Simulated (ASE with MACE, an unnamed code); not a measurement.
**A vacancy of Ru at several sites of (10-13) twin boundary in hcp Ru with 13 % Mo, 0 of 9 solute atoms at the boundaries (70 atoms)**

At which site of (10-13) twin boundary in hcp Ru with 13 % Mo, 0 of 9 solute atoms at the boundaries (70 atoms) does a vacancy of Ru cost least, and what about the site decides it?

Calculated with the unnamed code; Kohn-Sham DFT, PBE, PAW (set soft_2), plane waves.

**1. The structure**

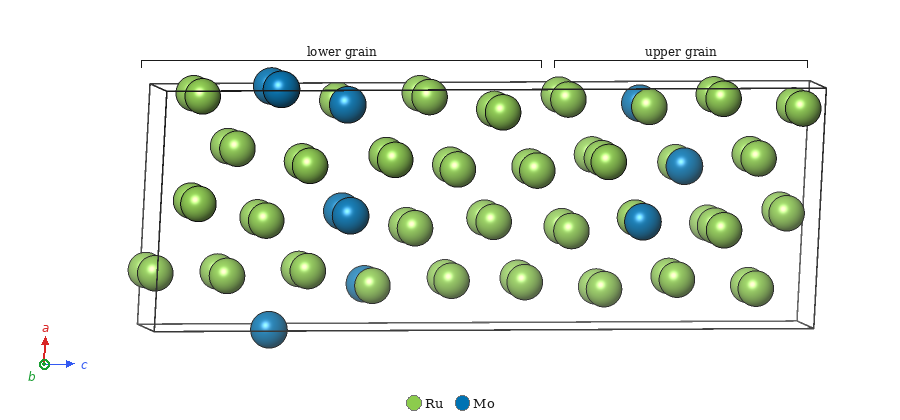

The starting structure, seen from the side, with the c axis across the page (ruthenium green, molybdenum blue). Some periodic images of atoms are drawn too.

The cell holds 70 atoms: 61 Ru and 9 Mo. Cell: a = 9.236 Å, b = 5.450 Å, c = 22.297 Å, α = 90.0°, β = 90.0°, γ = 63.7°. It derives from Ru and Mo. Two grains of Ru, mirror images, two boundaries a cell, the joint chosen and relaxed with the MACE-MP-0b2 potential; the cell scaled by Vegard's rule for 9 Mo among 70 atoms, 0 of them put at random on the 23 sites nearest the other grain and the rest on the 23 sites farthest from it; atoms relaxed with that potential at fixed cell. Lattice constants are starting values near those of PBE. Regions: lower grain, 38 atoms (32 Ru and 6 Mo); upper grain, 32 atoms (29 Ru and 3 Mo).

What the set-up can't give: The cell is under 6 Å thick along one periodic direction, so every atom has periodic images of itself close by, which move with it and show among its neighbours and in g(r).

**2. Single point at the start**

A single point comes first, to see the forces before anything moves.

Input file input.yaml:

```yaml
crystal:
  lattice:
    - [9.23556, 0.0, 0.0]
    - [2.4124, 4.88741, 0.0]
    - [0.0, 0.0, 22.29655]
  atoms:
    - { symbol: Ru, position: [0.22933, 0.13595, 0.9915] }
    - { symbol: Ru, position: [0.96531, 0.1708, 0.04903] }
    - { symbol: Ru, position: [0.53011, 0.98123, 0.04386] }
    - { symbol: Ru, position: [0.22582, 0.26475, 0.09721] }
    - { symbol: Ru, position: [0.74275, 0.11031, 0.10705] }
    - { symbol: Ru, position: [0.45279, 0.34022, 0.15145] }
    - { symbol: Mo, position: [0.99411, 0.18686, 0.16643] }
    - { symbol: Ru, position: [0.6879, 0.43092, 0.21192] }
    - { symbol: Ru, position: [0.23476, 0.2667, 0.22007] }
    - { symbol: Ru, position: [0.92773, 0.01111, 0.27164] }
    - { symbol: Mo, position: [0.47723, 0.35297, 0.27832] }
    - { symbol: Mo, position: [0.16563, 0.08154, 0.32545] }
    - { symbol: Ru, position: [0.71247, 0.4353, 0.3395] }
    - { symbol: Ru, position: [0.41141, 0.16129, 0.38239] }
    - { symbol: Ru, position: [0.95536, 0.00963, 0.3963] }
    - { symbol: Ru, position: [0.66459, 0.24055, 0.44209] }
    - { symbol: Ru, position: [0.19178, 0.09195, 0.44671] }
    - { symbol: Ru, position: [0.89842, 0.32828, 0.50204] }
    - { symbol: Ru, position: [0.44135, 0.1709, 0.49994] }
    - { symbol: Ru, position: [0.91055, 0.42279, 0.95401] }
    - { symbol: Ru, position: [0.47024, 0.22939, 0.94544] }
    - { symbol: Ru, position: [0.16409, 0.44148, 0.89816] }
    - { symbol: Ru, position: [0.70461, 0.30297, 0.89386] }
    - { symbol: Ru, position: [0.41414, 0.49967, 0.84167] }
    - { symbol: Ru, position: [0.95525, 0.3364, 0.83362] }
    - { symbol: Mo, position: [0.66409, 0.56161, 0.78891] }
    - { symbol: Ru, position: [0.20247, 0.40139, 0.7779] }
    - { symbol: Mo, position: [0.91238, 0.10033, 0.72832] }
    - { symbol: Ru, position: [0.44786, 0.45497, 0.72078] }
    - { symbol: Ru, position: [0.15291, 0.1726, 0.67476] }
    - { symbol: Ru, position: [0.69752, 0.5074, 0.66453] }
    - { symbol: Ru, position: [0.40624, 0.22454, 0.61638] }
    - { symbol: Ru, position: [0.94851, 0.05608, 0.60603] }
    - { symbol: Ru, position: [0.65669, 0.27136, 0.56165] }
    - { symbol: Ru, position: [0.1892, 0.1239, 0.55642] }
    - { symbol: Ru, position: [0.23179, 0.63655, 0.99285] }
    - { symbol: Ru, position: [0.96793, 0.6678, 0.04998] }
    - { symbol: Ru, position: [0.52847, 0.49059, 0.04521] }
    - { symbol: Ru, position: [0.22339, 0.77115, 0.09841] }
    - { symbol: Ru, position: [0.74727, 0.60806, 0.10834] }
    - { symbol: Ru, position: [0.455, 0.8383, 0.15172] }
    - { symbol: Mo, position: [0.99611, 0.69696, 0.1682] }
    - { symbol: Ru, position: [0.6849, 0.92996, 0.21152] }
    - { symbol: Ru, position: [0.24193, 0.76793, 0.22065] }
    - { symbol: Mo, position: [0.925, 0.52212, 0.27452] }
    - { symbol: Mo, position: [0.47384, 0.85639, 0.27883] }
    - { symbol: Ru, position: [0.17336, 0.57788, 0.32477] }
    - { symbol: Ru, position: [0.7082, 0.94074, 0.33985] }
    - { symbol: Ru, position: [0.4146, 0.66233, 0.38259] }
    - { symbol: Ru, position: [0.95559, 0.51743, 0.39804] }
    - { symbol: Ru, position: [0.66078, 0.74043, 0.44087] }
    - { symbol: Ru, position: [0.19318, 0.59424, 0.44395] }
    - { symbol: Ru, position: [0.90008, 0.82471, 0.50272] }
    - { symbol: Ru, position: [0.43993, 0.67032, 0.50119] }
    - { symbol: Ru, position: [0.91305, 0.92078, 0.95512] }
    - { symbol: Ru, position: [0.47118, 0.72319, 0.94344] }
    - { symbol: Ru, position: [0.16487, 0.9343, 0.8972] }
    - { symbol: Ru, position: [0.70251, 0.80932, 0.89427] }
    - { symbol: Ru, position: [0.41075, 0.00745, 0.8425] }
    - { symbol: Ru, position: [0.9525, 0.83602, 0.83582] }
    - { symbol: Ru, position: [0.66512, 0.05803, 0.78812] }
    - { symbol: Ru, position: [0.20271, 0.89393, 0.77783] }
    - { symbol: Ru, position: [0.91317, 0.60842, 0.72972] }
    - { symbol: Mo, position: [0.44633, 0.96243, 0.71994] }
    - { symbol: Ru, position: [0.15739, 0.66445, 0.67404] }
    - { symbol: Ru, position: [0.69716, 0.00289, 0.66235] }
    - { symbol: Ru, position: [0.40177, 0.72194, 0.61854] }
    - { symbol: Ru, position: [0.944, 0.56506, 0.60753] }
    - { symbol: Ru, position: [0.65543, 0.77048, 0.56059] }
    - { symbol: Ru, position: [0.1867, 0.62057, 0.55438] }
kpoints:
  mp_grid: { grid: [2, 3, 1] }
hamiltonian:
  xc: pbe
scf:
  occupations: { method: fermi_dirac, width: 0.1 }
output:
  forces: true
```

Command:

```sh
$ dft run input.yaml --threads 6 --pin off --max-ram 102400MiB --backend cuda --events-out ev --progress --plain --runs-dir out
```

Numbers of over 12 decimals in the logs are rounded to 6 here.

The log of the run:

```text
[...]
Pseudopotentials: kind: paw
Pseudopotential: Ru, paw, valence charge 16, recommended cutoff 420 eV (normal), Ru.paw
Pseudopotential: Mo, paw, valence charge 14, recommended cutoff 420 eV (normal), Mo.paw
[... 5 lines on functional and potentials left out ...]
device memory: the entry about to start is reckoned to put 19.1 GiB on a device that reports 56.6 GiB free
GPU FFT provider: cuFFT
GPU libraries: cuBLAS 13.8.2, cuFFT 12.4.0, cuSOLVER 12.3.4
Crystal: 70 atoms, lattice volume = 1006.421 Å³
Basis set: ecut = 420 eV, 19611 PW (Γ), exchange–correlation on 128×80×300 points (8 copies of the dense FFT grid, shifted against one another)
Bands: 662, of which v1, the nominal top of the filled ones, is band 551 counted from 1 (550 counted from 0)
Symmetry: 1 space group operations
Space group: P1 (ITA 1), of the structure as read, at distance tolerance 1.0e-4 Å
k-points: 4 of 6 (time reversal used)
[... 5 lines on functional and potentials left out ...]
Initial density: superposition of atomic densities (neutral atoms: chi_scale 0, normalization atom), corrected by the library's trained network
Initial wavefunctions: pseudopotential atomic-orbital guess
GPU buffer pool allocated for 384000 grid points (all kernels)
GPU transforms: local potential and band sums: pruned to the plane-wave sphere, on 64×40×150
[...]
SCF iter   1: F=—  HF=-403195.114080 eV  |F-HF|=—  |Δ(HF+E_count)|=         —  Δρ=1.14e-2  dr2=1.20e1  ethr=1.77e-3  ⟨swp⟩=5.0  Hψ=8083  notcnv=0  defer=4
preconditioner: auto → Kerker (q_TF=auto, 2.770 Å⁻¹)  [metal: Δε(μ)=0.007 eV  Ē_g=4.483 eV  σ=0.100 eV  W_gap=0.02  n_scr=370 (ndim 8)  ℏωp=27.3 eV  f_vac=0.000  D(μ)=69.25/eV (n_scr^D=738)]
[...]
SCF iter   8: F=—  HF=-403195.039023 eV  |F-HF|=—  |Δ(HF+E_count)|=   5.84e-8  Δρ=1.89e-6  dr2=1.31e-7  ethr=9.07e-12  ⟨swp⟩=4.0  Hψ=8031  notcnv=0
SCF iter   9: F=-403195.039023 eV  HF=-403195.039023 eV  |F-HF|=1.30e-8  |Δ(HF+E_count)|=   6.23e-9  Δρ=6.20e-7  dr2=1.77e-8  ethr=9.07e-12  ⟨swp⟩=3.0  Hψ=7069  notcnv=0
SCF 1 converged in 9 iterations: F = -403195.039023 eV  dr2 = 1.77e-8
[...]
SCF converged after 9 iterations
Free energy (F): -403195.039023 eV
Harris-Foulkes:  -403195.039023 eV  (|F-HF|=1.30e-8)
Internal energy: -403192.707287 eV  (E = F + TS)
E sigma→0 (E₀):  -403193.873155 eV
Entropy (-TS):   -2.331735 eV (-33.311 meV/atom)
Fermi energy:    22.055281 eV
--- Per-component energies (eV) ---
[...]
Σ components = -403195.039023   (vs F -403195.039023, Δ=0.00e0)
--- Forces (eV/Å), atoms counted from 1 ---
  atom   1  Ru     0.35370328     0.00017921    -0.12331712
  atom   2  Ru    -0.35865619    -0.16016458     0.54342795
  atom   3  Ru     0.01131553     0.35821889     0.57216829
  atom   4  Ru    -0.24885932     0.62018190     0.89165923
[...]
atom  70  Ru     0.60051803     0.27343114     0.67370625
  max |Σ_I F_I| component: 4.93e-6 eV/Å
```

Wall time 5.7 s (1 × NVIDIA H100 80GB HBM3 with 6 threads of AMD EPYC 7R13 (Zen 3), shared host); peak memory 1.3 GiB.

That memory is the host's; the program planned 19.1 GiB on the GPU.

The r.m.s. force at the start is 0.33 eV/Å.

**3. Relaxation**

The atoms are relaxed in the fixed cell, aiming at the force tolerance of the input.

Input file input.yaml:

```yaml
crystal:
  lattice:
    - [9.23556, 0.0, 0.0]
    - [2.4124, 4.88741, 0.0]
    - [0.0, 0.0, 22.29655]
  atoms:
    [... the 70 atom lines of step 2 ...]
kpoints:
  mp_grid: { grid: [2, 3, 1] }
hamiltonian:
  xc: pbe
scf:
  occupations: { method: fermi_dirac, width: 0.1 }
output:
  forces: true
relax:
  f_tol: 0.05
  max_steps: 150
```

The log of the run:

```text
[...]
GPU FFT provider: cuFFT
GPU libraries: cuBLAS 13.8.2, cuFFT 12.4.0, cuSOLVER 12.3.4
Crystal: 70 atoms, lattice volume = 1006.421 Å³
Basis set: ecut = 420 eV, 19611 PW (Γ), exchange–correlation on 128×80×300 points (8 copies of the dense FFT grid, shifted against one another)
Bands: 662, of which v1, the nominal top of the filled ones, is band 551 counted from 1 (550 counted from 0)
Symmetry: 1 space group operations
[...]
k-points: 4 of 6 (time reversal used)
[...]
GPU buffer pool allocated for 384000 grid points (all kernels)
[...]
SCF iter   1: F=—  HF=-403195.114080 eV  |F-HF|=—  |Δ(HF+E_count)|=         —  Δρ=1.14e-2  dr2=1.20e1  ethr=1.77e-3  ⟨swp⟩=5.0  Hψ=8083  notcnv=0  defer=4
[...]
SCF iter   5: F=—  HF=-403195.039044 eV  |F-HF|=—  |Δ(HF+E_count)|=   2.79e-3  Δρ=7.42e-5  dr2=4.55e-4  ethr=7.63e-7  ⟨swp⟩=2.0  Hψ=3140  notcnv=0  defer=7
SCF iter   6: F=-403195.039005 eV  HF=-403195.039024 eV  |F-HF|=1.93e-5  |Δ(HF+E_count)|=   1.97e-5  Δρ=2.78e-5  dr2=2.17e-5  ethr=5.67e-9  ⟨swp⟩=2.0  Hψ=9707  notcnv=0
SCF 1 converged in 6 iterations: F = -403195.039005 eV  dr2 = 2.17e-5
[...]
relax step   1: F+E_penalty+E_count = -403195.03900483 eV  Δ(F+E_penalty+E_count) = +0.000e0 eV  max|allowed force component| = 9.192e-1 eV/Å  Δτ_max = 0.0000 Å  (6 SCF iters, dr2 threshold 6.25e-5 eV, accepted)
[... from here on, the SCF cycles and remarks between the steps are left out ...]
relax step   2: F+E_penalty+E_count = -403196.38009334 eV  Δ(F+E_penalty+E_count) = -1.341e0 eV  max|allowed force component| = 5.797e-1 eV/Å  Δτ_max = 0.1950 Å  (6 SCF iters, dr2 threshold 5.28e-5 eV, accepted)
relax step   3: F+E_penalty+E_count = -403196.77226286 eV  Δ(F+E_penalty+E_count) = -3.922e-1 eV  max|allowed force component| = 2.415e-1 eV/Å  Δτ_max = 0.2000 Å  (6 SCF iters, dr2 threshold 2.10e-5 eV, accepted)
relax step   4: F+E_penalty+E_count = -403197.08830502 eV  Δ(F+E_penalty+E_count) = -3.160e-1 eV  max|allowed force component| = 3.175e-1 eV/Å  Δτ_max = 0.2000 Å  (7 SCF iters, dr2 threshold 1.01e-5 eV, accepted)
relax step   5: F+E_penalty+E_count = -403197.31503454 eV  Δ(F+E_penalty+E_count) = -2.267e-1 eV  max|allowed force component| = 4.018e-1 eV/Å  Δτ_max = 0.1908 Å  (8 SCF iters, dr2 threshold 1.75e-5 eV, accepted)
relax step   6: F+E_penalty+E_count = -403197.56751088 eV  Δ(F+E_penalty+E_count) = -2.525e-1 eV  max|allowed force component| = 5.492e-1 eV/Å  Δτ_max = 0.1503 Å  (7 SCF iters, dr2 threshold 1.00e-4 eV, accepted)
relax step   7: F+E_penalty+E_count = -403197.85724389 eV  Δ(F+E_penalty+E_count) = -2.897e-1 eV  max|allowed force component| = 6.240e-1 eV/Å  Δτ_max = 0.1943 Å  (6 SCF iters, dr2 threshold 1.00e-4 eV, accepted)
relax step   8: F+E_penalty+E_count = -403197.86269274 eV  Δ(F+E_penalty+E_count) = -5.449e-3 eV  max|allowed force component| = 1.165e0 eV/Å  Δτ_max = 0.2000 Å  (7 SCF iters, dr2 threshold 1.00e-4 eV, accepted)
relax step   9: F+E_penalty+E_count = -403197.99047964 eV  Δ(F+E_penalty+E_count) = -1.278e-1 eV  max|allowed force component| = 2.358e-1 eV/Å  Δτ_max = 0.0722 Å  (6 SCF iters, dr2 threshold 1.00e-4 eV, accepted)
relax step  10: F+E_penalty+E_count = -403197.99060244 eV  Δ(F+E_penalty+E_count) = -1.228e-4 eV  max|allowed force component| = 2.357e-1 eV/Å  Δτ_max = 0.0003 Å  (6 SCF iters, dr2 threshold 3.48e-6 eV, accepted)
relax step  11: F+E_penalty+E_count = -403197.99470256 eV  Δ(F+E_penalty+E_count) = -4.100e-3 eV  max|allowed force component| = 1.146e-1 eV/Å  Δτ_max = 0.0630 Å  (6 SCF iters, dr2 threshold 3.47e-6 eV, accepted)
relax step  12: F+E_penalty+E_count = -403198.00461076 eV  Δ(F+E_penalty+E_count) = -9.908e-3 eV  max|allowed force component| = 2.372e-2 eV/Å  Δτ_max = 0.0371 Å  (6 SCF iters, dr2 threshold 3.10e-6 eV, accepted)
relax step  13: F+E_penalty+E_count = -403198.00461149 eV  Δ(F+E_penalty+E_count) = -7.213e-7 eV  max|allowed force component| = 2.377e-2 eV/Å  Δτ_max = 0.0000 Å  (6 SCF iters, accepted)
SCF converged after 6 iterations
Free energy (F): -403198.004611 eV
[...]
Internal energy: -403195.947117 eV  (E = F + TS)
E sigma→0 (E₀):  -403196.975864 eV
Entropy (-TS):   -2.057495 eV (-29.393 meV/atom)
Fermi energy:    22.040091 eV
[...]
Σ components = -403198.004611   (vs F -403198.004611, Δ=0.00e0)
--- Forces (eV/Å), atoms counted from 1 ---
  atom   1  Ru     0.00007735     0.00787473    -0.01766035
  atom   2  Ru     0.00888258     0.01064122    -0.00391007
  atom   3  Ru    -0.00578752    -0.01147978     0.00564781
  atom   4  Ru    -0.00711156    -0.00794892     0.02376804
[...]
atom  70  Ru     0.00063155    -0.01170903     0.00113466
  max |Σ_I F_I| component: 2.91e-7 eV/Å
--- Relaxed structure (13 steps of the walk, 13 accepted, 0 SCFs on fresh bases) ---
  F+E_penalty+E_count = -403198.00461149 eV   max|allowed force component| = 2.377e-2 eV/Å
  atoms:
    - { symbol: Ru, position: [0.257104, 0.056242, 0.998229] }
    - { symbol: Ru, position: [0.942460, 0.293204, 0.051723] }
    - { symbol: Ru, position: [0.489591, 1.132070, 0.057243] }
    - { symbol: Ru, position: [0.192976, 0.354575, 0.098663] }
[...]
- { symbol: Ru, position: [0.193277, 0.606383, 0.557715] }
```

Elapsed: 21 s, on 1 × NVIDIA H100 80GB HBM3 with 6 threads; peak memory 1.4 GiB.

That memory is the host's; the program planned 19.1 GiB on the GPU.

The relaxation converged after 13 steps, 2.97 eV below its start, with a largest force component of 0.024 eV/Å.

[end of part 1 of 4]

[Logs are printed without paths, hosts, clocks, repeated set-up lines and the standing remarks that a program may print on its own settings, such as how far it seeks lower states.]

[Hosts, paths, dates, database ids (printed as entryN), source tags and the programs' standing remarks are cut or masked in the printed files.]
